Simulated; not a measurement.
# SnGeN2: one candidate of a structure search, part 2 of 3

The task: take a trial cell of SnGeN2 to zero force and stress.

DFT PBE, scalar-relativistic, plane waves, PAW. The steps go on from the part before.

## 3. Rough relaxation on the coarse mesh

Input file input.yaml:

```yaml
crystal:
  lattice:
    - [4.52806413, 0.0, 0.0]
    - [-2.26403207, 3.92141857, 0.0]
    - [0.0, 0.0, 4.24763507]
  atoms:
    - { symbol: Sn, position: [0.33333333, 0.66666667, 0.5] }
    - { symbol: Ge, position: [0.66666667, 0.33333333, 0.5] }
    - { symbol: "N", position: [0.0, 0.0, 0.0] }
    - { symbol: "N", position: [0.66666667, 0.33333333, 0.0] }
basis:
  ecutwfc: 420
kpoints:
  mp_grid: { grid: [6, 6, 4] }
hamiltonian:
  xc: pbe
scf:
  occupations: { method: gaussian, width: 0.1 }
  lower_state_search: "off"
output:
  forces: true
  stress: true
  eigenvalues: true
relax:
  adjacent_minimum: "off"
  f_tol: 0.04
  max_steps: 70
  cell: { stress_tol: 0.4 }
```

Started as:

```console
$ dft run input.yaml --threads 1 --pin off --max-ram 2560MiB --backend cpu --events-out ev --progress --plain --runs-dir out
```

What it wrote:

```text
Warning: RAYON_NUM_THREADS=1 ignored (pool sized by the plan → 1); use --threads N
Engine: dft, x86_64-unknown-linux-gnu
Pseudopotentials: kind: paw
Pseudopotential: Sn, paw, valence charge 14, recommended cutoff 420 eV (normal), Sn.paw
Pseudopotential: Ge, paw, valence charge 14, recommended cutoff 420 eV (normal), Ge.paw
Pseudopotential: N, paw, valence charge 5, recommended cutoff 420 eV (normal), N.paw
Functional definition: PBE
  parameter kappa = 0.804
  parameter beta = 0.06672455060314922
  exchange = pbe_x(kappa = kappa, mu = beta*pi^2/3)
  correlation = pbe_c(beta = beta)
Crystal: 4 atoms, lattice volume = 75.423 Å³
Basis set: ecut = 420 eV, 1485 PW (Γ), exchange–correlation on 64×64×60 points (8 copies of the dense FFT grid, shifted against one another)
Bands: 23, of which v1, the nominal top of the filled ones, is band 19 counted from 1 (18 counted from 0)
Symmetry: 12 space group operations
Space group: P-6m2 (ITA 187), of the structure as read, at distance tolerance 4.2e-5 Å
k-points: 21 of 144 (time reversal used)
Non-local potential: Sn, projectors of the file, l = 0: 2, l = 1: 2, l = 2: 2, l = 3: 2
Non-local potential: Ge, projectors of the file, l = 0: 2, l = 1: 2, l = 2: 3, l = 3: 1
Non-local potential: N, projectors of the file, l = 0: 2, l = 1: 2, l = 2: 1
PAW form: soft (Blöchl's): semilocal exchange-correlation on the pseudo side does not see the compensation charge
PAW one-centre angular grid: Sn, 590 points (default); XC on 64 Gauss nodes
PAW one-centre angular grid: Ge, 590 points (default); XC on 64 Gauss nodes
PAW one-centre angular grid: N, 110 points (default); XC on 64 Gauss nodes
Initial density: superposition of atomic densities (neutral atoms: chi_scale 0, normalization atom), corrected by the library's trained network
Initial wavefunctions: pseudopotential atomic-orbital guess
Functional: x = pbe(κ = 0.804, μ = 0.2195149727645171), c = pbe(β = 0.06672455060314922)
SCF iter   1: F=—  HF=-11078.569831 eV  |F-HF|=—  |Δ(HF+E_count)|=         —  Δρ=1.52e-2  dr2=2.32e-1  ethr=1.77e-3  ⟨swp⟩=6.0  Hψ=2246  notcnv=0
preconditioner: auto → Kerker (q_TF=auto, 2.434 Å⁻¹)  [metal: Δε(μ)=0.057 eV  Ē_g=16.262 eV  σ=0.100 eV  W_gap=0.31  n_scr=20 (ndim 8)  ℏωp=26.4 eV  f_vac=0.001  D(μ)=2.26/eV (n_scr^D=20)]
SCF iter   2: F=—  HF=-11078.554589 eV  |F-HF|=—  |Δ(HF+E_count)|=   1.52e-2  Δρ=7.59e-3  dr2=6.26e-2  ethr=6.10e-4  ⟨swp⟩=1.1  Hψ=653  notcnv=0
SCF iter   3: F=—  HF=-11078.549947 eV  |F-HF|=—  |Δ(HF+E_count)|=   4.64e-3  Δρ=8.49e-4  dr2=4.16e-4  ethr=1.65e-4  ⟨swp⟩=1.0  Hψ=483  notcnv=0
SCF iter   4: F=—  HF=-11078.550000 eV  |F-HF|=—  |Δ(HF+E_count)|=   5.22e-5  Δρ=2.41e-4  dr2=4.58e-5  ethr=1.09e-6  ⟨swp⟩=2.0  Hψ=878  notcnv=0
SCF iter   5: F=—  HF=-11078.550018 eV  |F-HF|=—  |Δ(HF+E_count)|=   1.88e-5  Δρ=9.61e-5  dr2=1.13e-5  ethr=1.20e-7  ⟨swp⟩=2.0  Hψ=863  notcnv=0
SCF iter   6: F=—  HF=-11078.550017 eV  |F-HF|=—  |Δ(HF+E_count)|=   1.25e-6  Δρ=4.71e-5  dr2=2.76e-6  ethr=2.99e-8  ⟨swp⟩=2.1  Hψ=810  notcnv=0
SCF iter   7: F=—  HF=-11078.550017 eV  |F-HF|=—  |Δ(HF+E_count)|=   4.00e-7  Δρ=1.79e-5  dr2=3.28e-7  ethr=7.28e-9  ⟨swp⟩=2.0  Hψ=870  notcnv=0
SCF iter   8: F=-11078.550017 eV  HF=-11078.550017 eV  |F-HF|=1.06e-8  |Δ(HF+E_count)|=   1.50e-7  Δρ=6.13e-6  dr2=3.73e-8  ethr=2.63e-10  ⟨swp⟩=5.8  Hψ=1999  notcnv=0
SCF 1 converged in 8 iterations: F = -11078.550017 eV  dr2 = 3.73e-8
relax step   1: F+E_penalty+E_count = -11078.55001686 eV  Δ(F+E_penalty+E_count) = +0.000e0 eV  max|allowed force component| = 4.395e-17 eV/Å  Δτ_max = 0.0000 Å  P = -7.061 GPa  Ω = 75.423 Å³  (8 SCF iters, dr2 threshold 1.00e-7 eV, accepted)
Crystal: 4 atoms, lattice volume = 68.482 Å³
Basis set: ecut = 420 eV, 1339 PW (Γ), exchange–correlation on 64×64×60 points (8 copies of the dense FFT grid, shifted against one another)
Initial density: handed on by an earlier stage of this run
Initial wavefunctions: those handed on with the density
iter 1 solved again at ethr=4.53e-4 eV; its pass at ethr=3.10e-3 eV (dr2=1.72e-1 eV) is discarded
SCF iter   1: F=—  HF=-11078.853327 eV  |F-HF|=—  |Δ(HF+E_count)|=         —  Δρ=1.27e-2  dr2=1.73e-1  ethr=4.53e-4  ⟨swp⟩=1.0  Hψ=2672  notcnv=0
preconditioner: auto → Kerker (q_TF=auto, 2.473 Å⁻¹)  [metal: Δε(μ)=0.037 eV  Ē_g=16.585 eV  σ=0.100 eV  W_gap=0.20  n_scr=20 (ndim 8)  ℏωp=27.7 eV  f_vac=0.000  D(μ)=2.73/eV (n_scr^D=20)]
SCF iter   2: F=—  HF=-11078.843262 eV  |F-HF|=—  |Δ(HF+E_count)|=   1.01e-2  Δρ=6.65e-3  dr2=4.98e-2  ethr=4.53e-4  ⟨swp⟩=1.0  Hψ=483  notcnv=0
SCF iter   3: F=—  HF=-11078.839213 eV  |F-HF|=—  |Δ(HF+E_count)|=   4.05e-3  Δρ=7.67e-4  dr2=5.64e-4  ethr=1.31e-4  ⟨swp⟩=1.0  Hψ=483  notcnv=0
SCF iter   4: F=—  HF=-11078.839235 eV  |F-HF|=—  |Δ(HF+E_count)|=   2.21e-5  Δρ=3.62e-4  dr2=1.12e-4  ethr=1.48e-6  ⟨swp⟩=2.0  Hψ=860  notcnv=0
SCF iter   5: F=—  HF=-11078.839217 eV  |F-HF|=—  |Δ(HF+E_count)|=   1.81e-5  Δρ=1.70e-4  dr2=3.10e-5  ethr=2.94e-7  ⟨swp⟩=2.5  Hψ=777  notcnv=0
SCF iter   6: F=—  HF=-11078.839222 eV  |F-HF|=—  |Δ(HF+E_count)|=   5.63e-6  Δρ=4.21e-5  dr2=1.65e-6  ethr=8.17e-8  ⟨swp⟩=2.1  Hψ=636  notcnv=0
SCF iter   7: F=-11078.839223 eV  HF=-11078.839223 eV  |F-HF|=7.14e-9  |Δ(HF+E_count)|=   6.76e-7  Δρ=1.32e-5  dr2=1.89e-7  ethr=1.05e-9  ⟨swp⟩=6.0  Hψ=2063  notcnv=0
SCF 2 converged in 7 iterations: F = -11078.839223 eV  dr2 = 1.89e-7
relax step   2: F+E_penalty+E_count = -11078.83922314 eV  Δ(F+E_penalty+E_count) = -2.892e-1 eV  max|allowed force component| = 5.320e-17 eV/Å  Δτ_max = 0.0000 Å  P = -1.321 GPa  Ω = 68.482 Å³  energy of the carried Pulay correction = +1.194e-2 eV  (7 SCF iters, dr2 threshold 4.00e-7 eV, accepted)
Crystal: 4 atoms, lattice volume = 66.084 Å³
Basis set: ecut = 420 eV, 1315 PW (Γ), exchange–correlation on 64×64×60 points (8 copies of the dense FFT grid, shifted against one another)
iter 1 solved again at ethr=9.32e-4 eV; its pass at ethr=3.10e-3 eV (dr2=3.54e-1 eV) is discarded
SCF iter   1: F=—  HF=-11078.955145 eV  |F-HF|=—  |Δ(HF+E_count)|=         —  Δρ=1.93e-2  dr2=3.55e-1  ethr=9.32e-4  ⟨swp⟩=1.0  Hψ=2693  notcnv=0
preconditioner: auto → Kerker (q_TF=auto, 2.488 Å⁻¹)  [metal: Δε(μ)=0.042 eV  Ē_g=16.684 eV  σ=0.100 eV  W_gap=0.23  n_scr=20 (ndim 8)  ℏωp=28.2 eV  f_vac=0.000  D(μ)=2.41/eV (n_scr^D=20)]
SCF iter   2: F=—  HF=-11078.924461 eV  |F-HF|=—  |Δ(HF+E_count)|=   3.07e-2  Δρ=9.59e-3  dr2=9.44e-2  ethr=9.32e-4  ⟨swp⟩=2.0  Hψ=519  notcnv=0
SCF iter   3: F=—  HF=-11078.913646 eV  |F-HF|=—  |Δ(HF+E_count)|=   1.08e-2  Δρ=1.15e-3  dr2=6.28e-4  ethr=2.49e-4  ⟨swp⟩=1.7  Hψ=538  notcnv=0
SCF iter   4: F=—  HF=-11078.913726 eV  |F-HF|=—  |Δ(HF+E_count)|=   7.93e-5  Δρ=1.54e-4  dr2=2.00e-5  ethr=1.65e-6  ⟨swp⟩=2.0  Hψ=689  notcnv=0
SCF iter   5: F=—  HF=-11078.913716 eV  |F-HF|=—  |Δ(HF+E_count)|=   1.00e-5  Δρ=5.81e-5  dr2=2.33e-6  ethr=5.26e-8  ⟨swp⟩=2.0  Hψ=871  notcnv=0
SCF iter   6: F=—  HF=-11078.913716 eV  |F-HF|=—  |Δ(HF+E_count)|=   1.89e-7  Δρ=2.98e-5  dr2=7.00e-7  ethr=1.05e-9  ⟨swp⟩=7.0  Hψ=2357  notcnv=0
SCF iter   7: F=-11078.913715 eV  HF=-11078.913715 eV  |F-HF|=2.62e-9  |Δ(HF+E_count)|=   4.70e-7  Δρ=8.58e-6  dr2=6.54e-8  ethr=1.05e-9  ⟨swp⟩=5.9  Hψ=2092  notcnv=0
SCF 3 converged in 7 iterations: F = -11078.913715 eV  dr2 = 6.54e-8
relax step   3: F+E_penalty+E_count = -11078.91371539 eV  Δ(F+E_penalty+E_count) = -7.449e-2 eV  max|allowed force component| = 4.857e-17 eV/Å  Δτ_max = 0.0000 Å  P = +2.258 GPa  Ω = 66.084 Å³  energy of the carried Pulay correction = +1.684e-2 eV  (7 SCF iters, dr2 threshold 4.00e-7 eV, accepted)
Crystal: 4 atoms, lattice volume = 67.784 Å³
iter 1 solved again at ethr=7.96e-5 eV; its pass at ethr=3.10e-3 eV (dr2=3.02e-2 eV) is discarded
SCF iter   1: F=—  HF=-11078.925977 eV  |F-HF|=—  |Δ(HF+E_count)|=         —  Δρ=5.37e-3  dr2=3.02e-2  ethr=7.96e-5  ⟨swp⟩=1.0  Hψ=2691  notcnv=0
preconditioner: auto → Kerker (q_TF=auto, 2.477 Å⁻¹)  [metal: Δε(μ)=0.052 eV  Ē_g=16.595 eV  σ=0.100 eV  W_gap=0.28  n_scr=20 (ndim 8)  ℏωp=27.8 eV  f_vac=0.000  D(μ)=2.51/eV (n_scr^D=20)]
SCF iter   2: F=—  HF=-11078.923978 eV  |F-HF|=—  |Δ(HF+E_count)|=   2.00e-3  Δρ=2.77e-3  dr2=8.36e-3  ethr=7.95e-5  ⟨swp⟩=1.0  Hψ=483  notcnv=0
SCF iter   3: F=—  HF=-11078.923249 eV  |F-HF|=—  |Δ(HF+E_count)|=   7.29e-4  Δρ=3.21e-4  dr2=6.48e-5  ethr=2.20e-5  ⟨swp⟩=1.2  Hψ=488  notcnv=0
SCF iter   4: F=—  HF=-11078.923251 eV  |F-HF|=—  |Δ(HF+E_count)|=   2.24e-6  Δρ=1.40e-4  dr2=1.23e-5  ethr=1.70e-7  ⟨swp⟩=2.0  Hψ=873  notcnv=0
SCF iter   5: F=—  HF=-11078.923242 eV  |F-HF|=—  |Δ(HF+E_count)|=   9.46e-6  Δρ=5.81e-5  dr2=3.79e-6  ethr=3.25e-8  ⟨swp⟩=2.0  Hψ=816  notcnv=0
SCF iter   6: F=-11078.923242 eV  HF=-11078.923242 eV  |F-HF|=1.13e-7  |Δ(HF+E_count)|=   4.00e-7  Δρ=1.61e-5  dr2=2.62e-7  ethr=1.05e-9  ⟨swp⟩=3.1  Hψ=1960  notcnv=0
SCF 4 converged in 6 iterations: F = -11078.923242 eV  dr2 = 2.62e-7
relax step   4: F+E_penalty+E_count = -11078.92324192 eV  Δ(F+E_penalty+E_count) = -9.527e-3 eV  max|allowed force component| = 6.411e-17 eV/Å  Δτ_max = 0.0000 Å  P = -0.035 GPa  Ω = 67.784 Å³  energy of the carried Pulay correction = +1.371e-2 eV  (6 SCF iters, dr2 threshold 4.00e-7 eV, accepted)
Crystal: 4 atoms, lattice volume = 67.806 Å³
iter 1 solved again at ethr=2.49e-6 eV; its pass at ethr=3.10e-3 eV (dr2=9.48e-4 eV) is discarded
SCF iter   1: F=—  HF=-11078.923703 eV  |F-HF|=—  |Δ(HF+E_count)|=         —  Δρ=1.01e-3  dr2=9.99e-4  ethr=2.49e-6  ⟨swp⟩=2.2  Hψ=2567  notcnv=0
preconditioner: auto → Kerker (q_TF=auto, 2.477 Å⁻¹)  [metal: Δε(μ)=0.042 eV  Ē_g=16.596 eV  σ=0.100 eV  W_gap=0.23  n_scr=20 (ndim 8)  ℏωp=27.8 eV  f_vac=0.000  D(μ)=2.50/eV (n_scr^D=20)]
SCF iter   2: F=—  HF=-11078.923614 eV  |F-HF|=—  |Δ(HF+E_count)|=   8.91e-5  Δρ=4.92e-4  dr2=2.59e-4  ethr=2.49e-6  ⟨swp⟩=1.0  Hψ=483  notcnv=0
SCF iter   3: F=—  HF=-11078.923568 eV  |F-HF|=—  |Δ(HF+E_count)|=   4.62e-5  Δρ=7.71e-5  dr2=4.92e-6  ethr=6.81e-7  ⟨swp⟩=1.2  Hψ=487  notcnv=0
SCF iter   4: F=—  HF=-11078.923567 eV  |F-HF|=—  |Δ(HF+E_count)|=   1.00e-6  Δρ=3.25e-5  dr2=6.20e-7  ethr=1.30e-8  ⟨swp⟩=2.0  Hψ=858  notcnv=0
iter 5 did not close the SCF: its close was put off for the readings that it lacked (scf_convergence_deferred on its scf_iter line)
SCF iter   5: F=-11078.923566 eV  HF=-11078.923566 eV  |F-HF|=7.73e-8  |Δ(HF+E_count)|=   6.23e-7  Δρ=1.11e-5  dr2=1.70e-7  ethr=1.63e-9  ⟨swp⟩=2.0  Hψ=824  notcnv=0
SCF iter   6: F=-11078.923566 eV  HF=-11078.923566 eV  |F-HF|=1.01e-8  |Δ(HF+E_count)|=  9.37e-10  Δρ=4.23e-6  dr2=1.51e-8  ethr=4.48e-10  ⟨swp⟩=2.7  Hψ=1808  notcnv=0
SCF 5 converged in 6 iterations: F = -11078.923566 eV  dr2 = 1.51e-8
relax step   5: F+E_penalty+E_count = -11078.92356587 eV  Δ(F+E_penalty+E_count) = -3.239e-4 eV  max|allowed force component| = 2.197e-17 eV/Å  Δτ_max = 0.0000 Å  P = +0.000 GPa  Ω = 67.806 Å³  energy of the carried Pulay correction = +1.371e-2 eV  (6 SCF iters, dr2 threshold 4.00e-7 eV, accepted)
Basis set: ecut = 420 eV, 1315 PW (Γ), exchange–correlation on 64×64×54 points (8 copies of the dense FFT grid, shifted against one another)
Initial wavefunctions: pseudopotential atomic-orbital guess (no wavefunctions were taken with the density)
iter 1 solved again at ethr=2.29e-7 eV; its pass at ethr=3.10e-3 eV (dr2=8.70e-5 eV) is discarded
SCF iter   1: F=—  HF=-11078.916461 eV  |F-HF|=—  |Δ(HF+E_count)|=         —  Δρ=3.10e-4  dr2=1.01e-5  ethr=2.29e-7  ⟨swp⟩=2.5  Hψ=3329  notcnv=0
preconditioner: auto → Kerker (q_TF=auto, 2.477 Å⁻¹)  [metal: Δε(μ)=0.045 eV  Ē_g=16.600 eV  σ=0.100 eV  W_gap=0.25  n_scr=20 (ndim 8)  ℏωp=27.8 eV  f_vac=0.000  D(μ)=2.51/eV (n_scr^D=20)]
SCF iter   2: F=—  HF=-11078.916461 eV  |F-HF|=—  |Δ(HF+E_count)|=   1.02e-8  Δρ=1.62e-4  dr2=2.36e-6  ethr=2.65e-8  ⟨swp⟩=2.0  Hψ=883  notcnv=0
SCF iter   3: F=—  HF=-11078.916471 eV  |F-HF|=—  |Δ(HF+E_count)|=   9.86e-6  Δρ=2.83e-5  dr2=1.26e-7  ethr=6.21e-9  ⟨swp⟩=2.0  Hψ=695  notcnv=0
SCF iter   4: F=—  HF=-11078.916471 eV  |F-HF|=—  |Δ(HF+E_count)|=   2.64e-7  Δρ=8.65e-6  dr2=3.73e-8  ethr=3.31e-10  ⟨swp⟩=2.0  Hψ=883  notcnv=0
iter 5 did not close the SCF: its close was put off for the readings that it lacked (scf_convergence_deferred on its scf_iter line)
SCF iter   5: F=-11078.916471 eV  HF=-11078.916471 eV  |F-HF|=1.70e-9  |Δ(HF+E_count)|=   3.05e-9  Δρ=1.85e-6  dr2=2.25e-9  ethr=9.81e-11  ⟨swp⟩=2.0  Hψ=843  notcnv=0
SCF iter   6: F=-11078.916471 eV  HF=-11078.916471 eV  |F-HF|=6.00e-11  |Δ(HF+E_count)|=  2.91e-10  Δρ=3.49e-7  dr2=1.17e-10  ethr=5.92e-12  ⟨swp⟩=3.0  Hψ=1711  notcnv=0
SCF 6 converged in 6 iterations: F = -11078.916471 eV  dr2 = 1.17e-10
relax step   6: F+E_penalty+E_count = -11078.91647089 eV  Δ(F+E_penalty+E_count) = +7.095e-3 eV  max|allowed force component| = 2.776e-17 eV/Å  Δτ_max = 0.0000 Å  P = -0.161 GPa  Ω = 67.806 Å³  stress off target by 2.46e-1 GPa  SCF on the basis re-selected at this cell (its energy is not comparable with the rows above)  (6 SCF iters)
basis re-selected at this cell: Δ(F+E_penalty+E_count) = +7.095e-3 eV, ΔP = -0.161 GPa vs the last step (what re-selecting the basis moved, of the pressure what is left beyond the Pulay correction that the steps carried, after the strain that the cell walked since its last selection, with what the two solves' SCF thresholds leave and, on support functions, any second-order correction that the steps lacked; it is no measure of the basis error at this ecutwfc). The dense FFT grid was sized anew with the basis: this SCF ran on 32×32×27 points, the steps before it on 32×32×30, so part of this shift can come from that change (see relax.cell in the input reference). This SCF's stress stands 2.46e-1 GPa from its target on what of the cell is left free (relax.cell.stress_tol is 4.00e-1 GPa) and its largest allowed force component is 2.78e-17 eV/Å (relax.f_tol is 4.00e-2 eV/Å): within both
SCF converged after 6 iterations
Free energy (F): -11078.916471 eV
Harris-Foulkes:  -11078.916471 eV  (|F-HF|=6.00e-11)
Internal energy: -11078.903928 eV  (E = F + TS)
E sigma→0 (E₀):  -11078.910199 eV
Entropy (-TS):   -0.012543 eV (-3.136 meV/atom)
Fermi energy:    7.971810 eV
--- Per-component energies (eV) ---
  E_band       = -258.749700
  E_kinetic    = 539.247146
  E_local      = -3785.998384  (includes V_loc(G=0)·N_el)
  E_nonlocal   = 481.116974
  E_hartree    = 1756.861612
  E_xc         = -572.349129
  E_vxc        = -305.274734  (∫ρ·V_xc dr)
  E_paw        = -6407.110653  (= ΣΔE_a)
  E_vpaw       = -701.565083  (= ΣTr[D̂ρ^β])
  E_aug_tail   = 0.000619  (compensation charges beyond the density's cutoff)
  E_ewald      = -3090.672113
  E_smearing   = -0.012543  (= −TS)
  E_closure    = -0.000000  (closes the sum)
  Σ components = -11078.916471   (vs F -11078.916471, Δ=0.00e0)
--- Forces (eV/Å), atoms counted from 1 ---
  atom   1  Sn    -0.00000000    -0.00000000     0.00000000
  atom   2  Ge    -0.00000000     0.00000000     0.00000000
  atom   3  N      0.00000000     0.00000000     0.00000000
  atom   4  N     -0.00000000     0.00000000     0.00000000
  max |Σ_I F_I| component: 7.40e-17 eV/Å
--- Stress (GPa, compression-positive) ---
       -0.117842       0.000000       0.000000
        0.000000      -0.117842       0.000000
        0.000000       0.000000      -0.246315
  P = ⅓ Tr σ = -0.1607 GPa (-1.607 kbar)
--- Band table (eV; the first three rows and the last of 21) ---
  k-point 0: bands = ["-16.5537", "-16.5124", "-16.5124", "-16.4202", "-16.4202", "-13.5619", "-13.4641", "-13.4641", "-13.4416", "-13.4416", "-7.3012", "-3.5477", "0.2382", "2.2612", "4.4034", "4.4034", "6.7532", "6.7532", "7.0193", "7.6267", "10.0374", "10.0374", "12.4195"]
  k-point 1: bands = ["-16.5317", "-16.5123", "-16.5123", "-16.4235", "-16.4235", "-13.5462", "-13.4690", "-13.4690", "-13.4408", "-13.4408", "-6.9863", "-3.5036", "-1.7260", "3.6090", "4.8521", "4.8521", "6.9851", "6.9851", "7.2990", "8.9502", "9.1195", "9.1195", "10.2504"]
  k-point 2: bands = ["-16.5122", "-16.5122", "-16.5097", "-16.4267", "-16.4267", "-13.5304", "-13.4739", "-13.4739", "-13.4400", "-13.4400", "-6.5414", "-3.4579", "-3.0680", "4.2503", "5.5587", "5.5587", "7.2013", "7.2013", "7.7450", "8.0342", "8.0342", "8.1064", "11.7158"]
  k-point 20: bands = ["-16.5265", "-16.5161", "-16.5075", "-16.4283", "-16.4256", "-13.5158", "-13.4829", "-13.4761", "-13.4409", "-13.4050", "-6.1706", "-3.9555", "-1.8076", "1.0917", "3.9244", "4.0501", "6.4009", "7.4358", "8.7302", "8.7554", "9.0526", "9.8122", "12.4517"]
--- Relaxed structure (5 steps of the walk, 5 accepted, 1 SCFs on fresh bases) ---
  F+E_penalty+E_count = -11078.91647089 eV   max|allowed force component| = 2.776e-17 eV/Å   (the final SCF, on the basis selected at the relaxed cell)
  cell:  # Å, volume = 67.8061 Å³
    - [4.4925820806536745, 2.8641307946397025e-9, 0.0]
    - [-2.246291042807247, 3.8906902090007662, 0.0]
    - [0.0, 0.0, 3.8792351780309673]
  atoms:
    - { symbol: Sn, position: [0.33333333333333326, 0.6666666666666666, 0.49999999999999994] }
    - { symbol: Ge, position: [0.6666666666666666, 0.3333333333333333, 0.49999999999999994] }
    - { symbol: N, position: [-6.476300983873252e-17, 2.775557571902649e-17, 0.0] }
    - { symbol: N, position: [0.6666666666666666, 0.3333333333333333, 0.0] }
```

Run time: 26 s. Hardware: 1 thread of Intel Xeon at 2.70GHz, shared host; peak memory 0.41 GiB.

The steps of the relaxation:

| step | energy from step 1 (eV/cell) | largest force component (eV/Å) | pressure (GPa) | volume (Å³) |
| --- | --- | --- | --- | --- |
| 1 | 0.0000 | 0.0000 | -7.06 | 75.42 |
| 2 | -0.2892 | 0.0000 | -1.32 | 68.48 |
| 3 | -0.3637 | 0.0000 | 2.26 | 66.08 |
| 4 | -0.3732 | 0.0000 | -0.03 | 67.78 |
| 5 | -0.3735 | 0.0000 | 0.00 | 67.81 |
| 6 | -0.3665 | 0.0000 | -0.16 | 67.81 |

Step 1 is the start. Step 6 repeats the geometry before it on a plane-wave basis chosen anew for that cell, so its energy need not be comparable with the rows above.

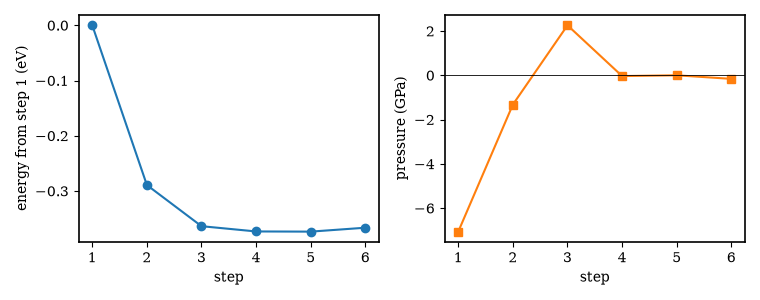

Energy and pressure along the relaxation.

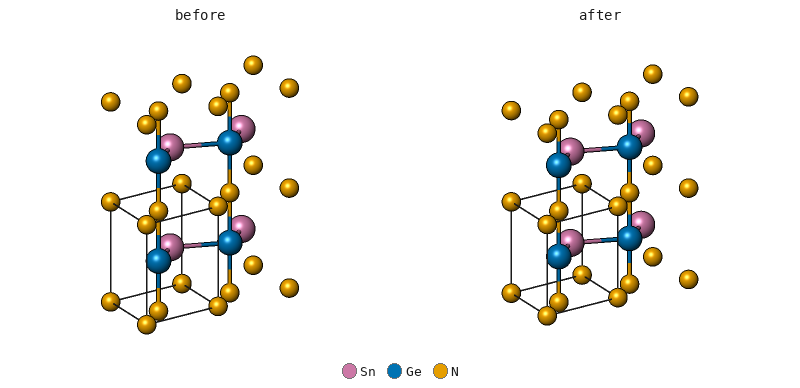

The structure before (left) and after (right) the relaxation, drawn at the same scale.

|  | before | after | change |
| --- | --- | --- | --- |
| a (Å) | 4.528 | 4.493 | -0.8 % |
| b (Å) | 4.528 | 4.493 | -0.8 % |
| c (Å) | 4.248 | 3.879 | -8.7 % |
| volume (Å³/atom) | 18.86 | 16.95 | -10.1 % |
| shortest distance (Å) | 2.124 | 1.940 | -8.7 % |
| space group (0.01 Å) | P-6m2 | P-6m2 | same |

The run keeps the 12 symmetry operations of the start, so it could not have lowered the symmetry.

[end of part 2 of 3]
